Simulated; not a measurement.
# Amorphous Ga2O3: valence band and core levels, part 6 of 7

Wanted: XPS lines and valence band of amorphous Ga2O3, from a random start taken through short hot and cool dynamics.

DFT, PBE, plane-wave PAW, default files, scalar-relativistic.

So far. Step 5 (Dynamics at 300 K): Beyond half the shortest lattice vector, 3.9 Å, g(r) counts periodic images.

## 7. Valence states

First the ground state, then the DOS by atom and shell, which the cross sections turn into spectra.

input.yaml reads:

```yaml
crystal:
  lattice:
    - [7.7740536044, 0.0, 0.0]
    - [0.0, 7.7740536044, 0.0]
    - [0.0, 0.0, 7.7740536044]
  atoms:
    - { symbol: Ga, position: [0.5614302268, 0.8115324574, 0.7257706596] }
    - { symbol: Ga, position: [0.2145896201, 0.2980288322, 0.8423414977] }
    - { symbol: Ga, position: [-0.0745625676, 0.6900205539, 0.933062336] }
    - { symbol: Ga, position: [0.5500579419, 0.2384136327, 0.1263433547] }
    - { symbol: Ga, position: [0.2702281076, 0.5795041182, 0.4787914123] }
    - { symbol: Ga, position: [0.6335249035, 0.8514477807, 0.1944342602] }
    - { symbol: Ga, position: [0.3308879164, 0.5988751749, 0.0784981237] }
    - { symbol: Ga, position: [0.6557947616, 0.4960747989, 0.3741233802] }
    - { symbol: Ga, position: [0.5146939515, 0.1663835954, 0.6016243374] }
    - { symbol: Ga, position: [0.815343387, 0.1737082888, 0.8493149358] }
    - { symbol: Ga, position: [0.1151555047, 0.9636985086, 0.6394200262] }
    - { symbol: Ga, position: [0.5739672484, 0.4506180416, 0.7518949819] }
    - { symbol: Ga, position: [0.9795825003, 0.3098340908, 0.5375855614] }
    - { symbol: Ga, position: [0.0483963989, -0.114222636, 0.2914998596] }
    - { symbol: Ga, position: [1.0299478806, 0.3520485299, 0.1641592969] }
    - { symbol: Ga, position: [0.2724707333, 0.9507916167, -0.0292581321] }
    - { symbol: O, position: [0.180273727, 0.4201181648, 0.6280632308] }
    - { symbol: O, position: [0.2347475198, 0.8144382753, 0.1653672062] }
    - { symbol: O, position: [0.5526651841, 0.2811472411, 0.3583983607] }
    - { symbol: O, position: [0.7797635596, 0.3523023745, 0.6685006111] }
    - { symbol: O, position: [0.7156551058, 0.6491928638, 0.8276813276] }
    - { symbol: O, position: [0.6709381714, 0.9077326301, 0.4232816678] }
    - { symbol: O, position: [1.0759354002, 0.5035855245, -0.0265505754] }
    - { symbol: O, position: [0.7908722272, 0.2633397976, 0.0642901775] }
    - { symbol: O, position: [0.558788449, 0.6254057969, 0.1937416199] }
    - { symbol: O, position: [0.6748068231, 0.0195959945, 0.7506900058] }
    - { symbol: O, position: [0.3814629077, 0.7401240476, -0.1281218514] }
    - { symbol: O, position: [1.021214345, 0.1707296708, 0.7421796222] }
    - { symbol: O, position: [0.2377263608, 0.4694518368, 0.2692528139] }
    - { symbol: O, position: [0.4307961367, 0.3882215929, -0.0387930853] }
    - { symbol: O, position: [0.0433432675, 1.0891428532, 0.4235383747] }
    - { symbol: O, position: [0.3172230993, 0.0679763708, 0.7470352164] }
    - { symbol: O, position: [0.0529771034, 0.866243179, 0.850087447] }
    - { symbol: O, position: [0.4961506836, 0.933421194, 0.4998491544] }
    - { symbol: O, position: [0.5098843749, 0.5986515021, 0.5540869034] }
    - { symbol: O, position: [0.1644567701, 0.1752579099, 0.0564663375] }
    - { symbol: O, position: [0.8687177618, 0.812014145, 0.1475657389] }
    - { symbol: O, position: [0.1207146227, 0.7682398689, 0.4954790828] }
    - { symbol: O, position: [0.8950593185, 0.4458070672, 0.3514881246] }
    - { symbol: O, position: [0.5068599862, 0.01220991, 0.0745164974] }
kpoints:
  mp_grid: { grid: [2, 2, 2] }
scf:
  occupations: { method: fermi_dirac, width: 0.03 }
  n_extra_bands: 28
hamiltonian:
  xc: pbe
  pseudopotentials: { kind: paw }
output:
  forces: true
  stress: true
  efg: { contact_densities: true }
  dos:
    projected:
      site_lists:
        Ga: [0, 1, 2, 3, 4, 5, 6, 7, 8, 9, 10, 11, 12, 13, 14, 15]
        O: [16, 17, 18, 19, 20, 21, 22, 23, 24, 25, 26, 27, 28, 29, 30, 31, 32, 33, 34, 35, 36, 37, 38, 39]
    de: 0.05
    e_range: [-30, 12]
    method: { smearing: { sigma: 0.15, scheme: gaussian } }
```

Run with:

```
$ dft run input.yaml --threads 8 --pin off --max-ram 40960MiB --backend cuda --events-out ev --progress --plain --runs-dir out
```

Numbers of over 12 decimals in the logs are rounded to 6 here.

The program printed:

```text
[...]
Crystal: 40 atoms, lattice volume = 469.832 Å³
Basis set: ecut = 420 eV, 9093 PW (Γ), exchange–correlation on 108×108×108 points (8 copies of the dense FFT grid, shifted against one another)
Bands: 204, of which v1, the nominal top of the filled ones, is band 176 counted from 1 (175 counted from 0)
Symmetry: 1 space group operations
[...]
k-points: 8
[...]
SCF iter   1: F=—  HF=-74149.245987 eV  |F-HF|=—  |Δ(HF+E_count)|=         —  Δρ=5.43e-3  dr2=2.49e-1  ethr=1.77e-3  ⟨swp⟩=6.0  Hψ=5476  notcnv=0  defer=97
[...]
SCF iter   6: F=—  HF=-74149.183266 eV  |F-HF|=—  |Δ(HF+E_count)|=   5.29e-4  Δρ=8.96e-5  dr2=4.14e-5  ethr=1.82e-7  ⟨swp⟩=2.0  Hψ=2862  notcnv=0  defer=178
[...]
SCF iter   9: F=—  HF=-74149.183990 eV  |F-HF|=—  |Δ(HF+E_count)|=   1.11e-6  Δρ=8.34e-6  dr2=3.20e-7  ethr=3.66e-10  ⟨swp⟩=2.0  Hψ=2862  notcnv=0  defer=178
[...]
SCF iter  11: F=-74149.183990 eV  HF=-74149.183990 eV  |F-HF|=5.65e-9  |Δ(HF+E_count)|=   3.46e-8  Δρ=1.40e-6  dr2=1.02e-8  ethr=2.84e-11  ⟨swp⟩=4.1  Hψ=5444  notcnv=0
SCF 1 converged in 11 iterations: F = -74149.183990 eV  dr2 = 1.02e-8
[...]
SCF converged after 11 iterations
Free energy (F): -74149.183990 eV
[...]
Internal energy: -74149.183989 eV  (E = F + TS)
E sigma→0 (E₀):  -74149.183990 eV
Entropy (-TS):   -0.000001 eV (-0.000 meV/atom)
Fermi energy:    9.112931 eV
[...]
```

Elapsed: 3.4 s, on 1 × NVIDIA GB200 with 8 threads of Arm Neoverse V2, shared host; peak memory 1.5 GiB.

A gap read on the k-mesh alone can miss the band edges.

This step gave:

| Quantity | Value |
| --- | --- |
| pressure | 4.450 GPa |
| gap on the k-mesh | 0.7653 eV |
| zero of energy | valence-band maximum |
| share of occupied states in no projected shell | 0.0029 of the occupied states in the window |

The DOS has structure finer than the step of the table below, so its rows give means over 2.5 eV, whole bins alone (the curve runs from -24.4 to 6.51 eV). Peaks (eV: height): total -19.49: 40.3, -14.99: 202, -2.89: 32.7; O 2p -15.09: 4.06, -7.89: 9.91, -2.89: 30.8; Ga 4p -19.49: 5.60, -5.69: 3.45, 5.41: 7.03, 6.21: 8.17; Ga 4s -8.59: 4.32, 2.81: 3.21, 3.51: 4.91, 4.41: 4.27; O 2s -22.39: 5.08, -19.49: 29.0, -16.89: 4.27.

The DOS by E, zero at the valence-band maximum; means over each step; values in states/eV/cell:

| E (eV) | total | O 2p | Ga 4p | Ga 4s | O 2s | Ga 3d |
| --- | --- | --- | --- | --- | --- | --- |
| -22.5 | 0.804 | 0.0702 | 0.0908 | 0.0297 | 0.601 | 0.0100 |
| -20.0 | 16.7 | 0.0768 | 2.39 | 0.912 | 11.8 | 1.44 |
| -17.5 | 1.74 | 0.0669 | 0.165 | 0.0374 | 1.20 | 0.263 |
| -15.0 | 63.4 | 1.00 | 0.367 | 0.138 | 1.20 | 60.7 |
| -12.5 | 0.564 | 0.00792 | 0.00933 | 0.00372 | 0.0796 | 0.463 |
| -10.0 | 1.06 | 0.620 | 0.0452 | 0.346 | 0.0228 | 0.0235 |
| -7.5 | 13.6 | 8.85 | 1.30 | 2.61 | 0.504 | 0.270 |
| -5.0 | 21.9 | 17.6 | 2.76 | 0.569 | 0.447 | 0.418 |
| -2.5 | 20.3 | 18.9 | 0.597 | 0.112 | 0.171 | 0.295 |
| 0.0 | 1.14 | 0.425 | 0.229 | 0.334 | 0.127 | 0.00733 |
| 2.5 | 6.57 | 1.97 | 1.34 | 2.24 | 0.851 | 0.0136 |
| 5.0 | 11.3 | 2.45 | 4.39 | 3.04 | 0.804 | 0.0208 |

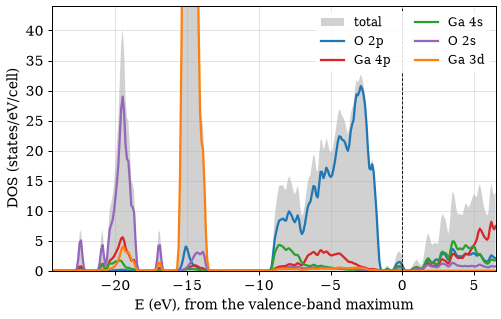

DOS, plotted against E. The peaks of deep states run off the scale.

Sums over each group's atoms; a table of it gives point samples, which can step over narrow peaks. The DOS of the group by E, zero at the valence-band maximum; values in states/eV:

| E (eV) | O: O 2p | Ga: Ga 4p | Ga: Ga 4s | O: O 2s | Ga: Ga 3d |
| --- | --- | --- | --- | --- | --- |
| -22.5 | 0.396 | 0.509 | 0.164 | 3.38 | 0.0558 |
| -20.0 | 0.0949 | 2.88 | 1.49 | 12.2 | 0.948 |
| -17.5 | 3.6e-4 | 2.1e-4 | 1.1e-4 | 0.00300 | 9.3e-4 |
| -15.0 | 3.36 | 0.489 | 0.257 | 0.635 | 180 |
| -12.5 | 0 | 0 | 0 | 0 | 0 |
| -10.0 | 0 | 0 | 0 | 0 | 0 |
| -7.5 | 8.41 | 1.01 | 2.80 | 0.626 | 0.280 |
| -5.0 | 15.9 | 2.68 | 0.553 | 0.436 | 0.380 |
| -2.5 | 24.5 | 0.450 | 0.106 | 0.154 | 0.337 |
| 0.0 | 0.860 | 0.427 | 0.424 | 0.0988 | 0.0158 |
| 2.5 | 1.94 | 0.985 | 1.44 | 0.714 | 0.0103 |
| 5.0 | 2.84 | 4.29 | 3.88 | 0.772 | 0.0239 |

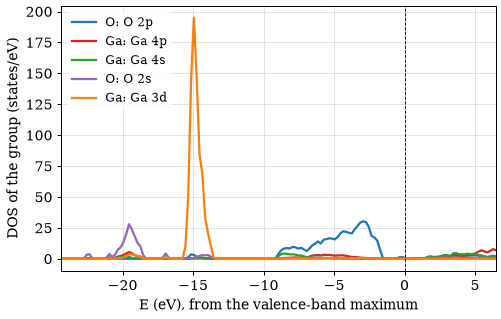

DOS of the group against E.

Simulated valence spectra by photon energy, shown to 13 eV, since a deeper line would dwarf them at some energies; the 100 % can be that line's tail at the edge; this run's widths, added to any smearing of the DOS itself: Gaussian 0.1 eV, Lorentzian 0.1 eV. The intensity by binding energy, zero at the valence-band maximum; values in % of the maximum within 13 eV:

| binding energy (eV) | 21.2 eV | 40.8 eV | 1486.7 eV | 5414.7 eV | 5950 eV |
| --- | --- | --- | --- | --- | --- |
| -1 | 0.314 | 0.324 | 0.846 | 0.352 | 0.335 |
| 0 | 3.52 | 3.52 | 13.4 | 12.4 | 12.3 |
| 1 | 2.02 | 2.13 | 8.97 | 8.15 | 8.07 |
| 2 | 52.7 | 52.6 | 36.8 | 9.83 | 9.01 |
| 3 | 98.8 | 98.8 | 77.9 | 19.7 | 17.9 |
| 4 | 73.1 | 72.9 | 76.4 | 26.9 | 25.1 |
| 5 | 55.9 | 55.5 | 73.9 | 34.1 | 32.4 |
| 6 | 45.7 | 45.4 | 73.5 | 40.6 | 39.1 |
| 7 | 24.4 | 24.7 | 59.9 | 47.0 | 46.3 |
| 8 | 31.2 | 32.0 | 97.2 | 92.9 | 92.6 |
| 9 | 10.7 | 11.1 | 40.9 | 41.3 | 41.4 |
| 10 | 0.475 | 0.587 | 5.52 | 1.90 | 1.78 |
| 11 | 0.239 | 0.411 | 7.46 | 1.71 | 1.53 |
| 12 | - | 0.473 | 13.4 | 2.60 | 2.28 |

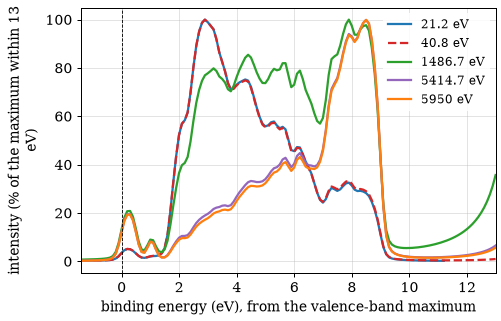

Intensity, plotted against binding energy.

Maxima picked by a test of local sharpness, so broad peaks and shoulders can be missing; peaks within 0.45 eV of a curve's cut are left out. Valence peaks, by row, the first 40 of 58 rows:

| photon energy (eV) | binding energy (eV) | height (% of the maximum within 13 eV) | main shell | its share (%) |
| --- | --- | --- | --- | --- |
| 21.2 | 7.867 | 32.66 | O 2p | 98.44 |
| 21.2 | 7.317 | 30.48 | O 2p | 98.17 |
| 21.2 | 6.117 | 47.59 | O 2p | 97.25 |
| 21.2 | 5.617 | 55.78 | O 2p | 97.45 |
| 21.2 | 5.267 | 58.04 | O 2p | 97.66 |
| 21.2 | 4.317 | 75.32 | O 2p | 98.42 |
| 21.2 | 2.867 | 100 | O 2p | 99.68 |
| 21.2 | 0.2166 | 5.164 | O 2p | 94.45 |
| 40.8 | 22.42 | 4.975 | O 2s | 66.12 |
| 40.8 | 19.47 | 25.95 | O 2s | 83.94 |
| 40.8 | 16.92 | 5.641 | O 2s | 50.5 |
| 40.8 | 14.97 | 155.1 | Ga 3d | 92.81 |
| 40.8 | 7.867 | 33.43 | O 2p | 95.82 |
| 40.8 | 7.317 | 31.07 | O 2p | 95.96 |
| 40.8 | 6.117 | 47.25 | O 2p | 97.6 |
| 40.8 | 5.617 | 55.31 | O 2p | 97.93 |
| 40.8 | 5.267 | 57.55 | O 2p | 98.13 |
| 40.8 | 4.317 | 74.92 | O 2p | 98.59 |
| 40.8 | 2.867 | 100 | O 2p | 99.31 |
| 40.8 | 0.2166 | 5.186 | O 2p | 93.72 |
| 1487 | 22.42 | 102.1 | O 2s | 89.37 |
| 1487 | 20.92 | 111.4 | O 2s | 75.01 |
| 1487 | 19.47 | 785.4 | O 2s | 76.98 |
| 1487 | 16.92 | 143.1 | O 2s | 55.25 |
| 1487 | 14.97 | 6437 | Ga 3d | 99.53 |
| 1487 | 8.467 | 97.77 | Ga 4s | 59.88 |
| 1487 | 7.867 | 100 | Ga 4s | 51.53 |
| 1487 | 6.167 | 79.27 | O 2p | 27.2 |
| 1487 | 5.667 | 82.65 | O 2p | 30.43 |
| 1487 | 5.317 | 79.71 | O 2p | 32.94 |
| 1487 | 4.417 | 85.47 | O 2p | 39.94 |
| 1487 | 3.217 | 79.91 | O 2p | 55.38 |
| 1487 | 1.017 | 9.364 | Ga 4s | 45.28 |
| 1487 | 0.2666 | 21.11 | Ga 4s | 45.85 |
| 5415 | 22.42 | 57.67 | O 2s | 87.75 |
| 5415 | 20.92 | 69.66 | O 2s | 66.49 |
| 5415 | 19.52 | 404.5 | O 2s | 83.07 |
| 5415 | 16.92 | 57.41 | O 2s | 76.35 |
| 5415 | 14.97 | 1058 | Ga 3d | 98.24 |
| 5415 | 8.517 | 100 | Ga 4s | 88.38 |

The intensity has structure finer than the step of the table below, so its rows give means over 2.5 eV, whole bins alone (the curve runs from -24.4 to 1.41 eV). Peaks (eV: height): Ga K-beta valence -19.59: 86.8, -5.39: 100.0; Ga K-beta valence, E along x -19.59: 83.9, -5.39: 104; Ga K-beta valence, E along y -19.49: 87.2, -5.39: 98.3; Ga K-beta valence, E along z -19.59: 89.6, -5.59: 98.1; Ga L3-N1 -19.89: 35.9, -8.19: 99.9.

Shapes are the site's partial DOS without matrix elements, which overweights lines from ligand s bands. Intensity against emission energy less the core level's binding energy, zero at the valence-band maximum; means over each step; 7 of 9 lines; values in % of the unpolarised maximum:

| emission energy less the core level's binding energy (eV) | Ga K-beta valence | Ga K-beta valence, E along x | Ga K-beta valence, E along y | Ga K-beta valence, E along z | Ga L3-N1 | O K | O K, E along x |
| --- | --- | --- | --- | --- | --- | --- | --- |
| -22.5 | 16.6 | 14.1 | 16.8 | 18.9 | 3.85 | 0.283 | 0.709 |
| -20.0 | 67.6 | 64.8 | 67.8 | 70.3 | 25.2 | 0.318 | 0.285 |
| -17.5 | 28.2 | 25.8 | 29.1 | 29.8 | 4.42 | 0.350 | 0.367 |
| -15.0 | 16.8 | 16.1 | 17.3 | 17.0 | 5.07 | 3.52 | 3.57 |
| -12.5 | 9.77 | 9.64 | 10.0 | 9.61 | 2.84 | 0.325 | 0.324 |
| -10.0 | 15.4 | 14.8 | 16.2 | 15.2 | 20.9 | 3.18 | 3.34 |
| -7.5 | 57.7 | 57.3 | 58.4 | 57.4 | 74.0 | 31.2 | 31.8 |
| -5.0 | 91.9 | 96.2 | 90.8 | 88.8 | 21.7 | 61.7 | 57.7 |
| -2.5 | 38.6 | 40.4 | 39.8 | 35.6 | 6.52 | 65.3 | 65.9 |
| 0.0 | 12.7 | 11.0 | 17.6 | 9.61 | 6.60 | 2.25 | 2.70 |

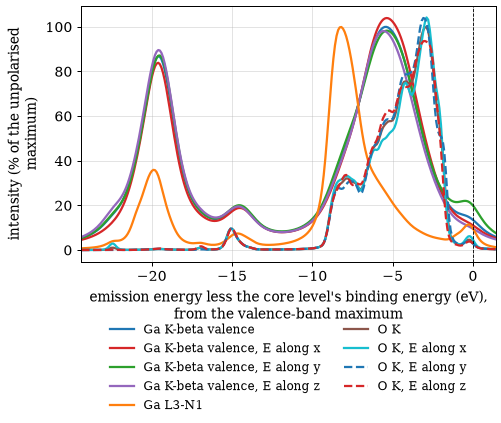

Intensity, plotted against emission energy less the core level's binding energy.

Sums over each group's atoms; left-over states aren't shared out by site. Site centres, by row:

| group | element | shell | occupied states | centre of occupied part (eV) | centre up to the window's top (eV) |
| --- | --- | --- | --- | --- | --- |
| Ga | Ga | 4s | 12.4 | -9.781 | -2.457 |
| Ga | Ga | 4p | 19.74 | -10.53 | -3.455 |
| Ga | Ga | 3d | 159.8 | -14.76 | -14.75 |
| O | O | 2s | 40.2 | -18.11 | -15.89 |
| O | O | 2p | 118.7 | -4.844 | -4.028 |

The spectra weight each projected shell by its atomic cross section (Dirac–Hartree–Slater) and angular factor, for linear light with the analyser at 54.7° from the polarisation. Broadening, on top of any smearing of the DOS itself: a Gaussian of 0.1 eV and a Lorentzian of 0.1 eV plus 0 times the binding energy (full widths), Fermi edge at 20 K. Curves are cut 10 eV under the photon energy, above any shell that the free atom's threshold puts out of reach, or at the lower edge of the window: 11.2 eV at 21.2 eV, 24.4 eV at 40.8 eV, 24.4 eV at 1486.7 eV, 24.4 eV at 5414.7 eV and 24.4 eV at 5950 eV. Dipole terms alone, which is rough above 3 keV; no background, satellites or final-state effects.

How the area divides among the shells (%):

| shell | 21.2 eV | 40.8 eV | 1486.7 eV | 5414.7 eV | 5950 eV |
| --- | --- | --- | --- | --- | --- |
| Ga 4s | 0.0 | 0.3 | 2.5 | 14.6 | 16.3 |
| Ga 4p | 1.3 | 0.3 | 1.4 | 3.8 | 3.9 |
| Ga 3d | 0.0 | 23.4 | 80.7 | 51.8 | 48.7 |
| O 2s | 0.0 | 6.0 | 12.9 | 28.3 | 29.5 |
| O 2p | 98.6 | 70.1 | 2.5 | 1.6 | 1.5 |

Cross sections used, in Mb an electron:

| shell | 21.2 eV | 40.8 eV | 1486.7 eV | 5414.7 eV | 5950 eV |
| --- | --- | --- | --- | --- | --- |
| Ga 4s | 0.0091 | 0.067 | 5.8e-4 | 4.1e-5 | 3.3e-5 |
| Ga 4p | 0.35 | 0.035 | 2.1e-4 | 6.6e-6 | 5.0e-6 |
| Ga 3d | - | 0.40 | 0.0015 | 1.1e-5 | 7.6e-6 |
| O 2s | - | 0.40 | 9.4e-4 | 2.4e-5 | 1.8e-5 |
| O 2p | 2.7 | 1.6 | 6.3e-5 | 4.6e-7 | 3.1e-7 |

The largest force component on a free atom is 0.048 eV/Å, a little over the usual target of 0.03 eV/Å.

[end of part 6 of 7]

[Logs are printed without paths, hosts, clocks, repeated set-up lines and the standing remarks that a program may print on its own settings, such as how far it seeks lower states.]

[Hosts, paths, dates, database ids (printed as entryN), source tags and the programs' standing remarks are cut or masked in the printed files.]

[Maps of the electrostatic potential energy from the program leave out the sawtooth potential of an applied field or a dipole correction, so their vacuum need not be flat; work functions include it.]
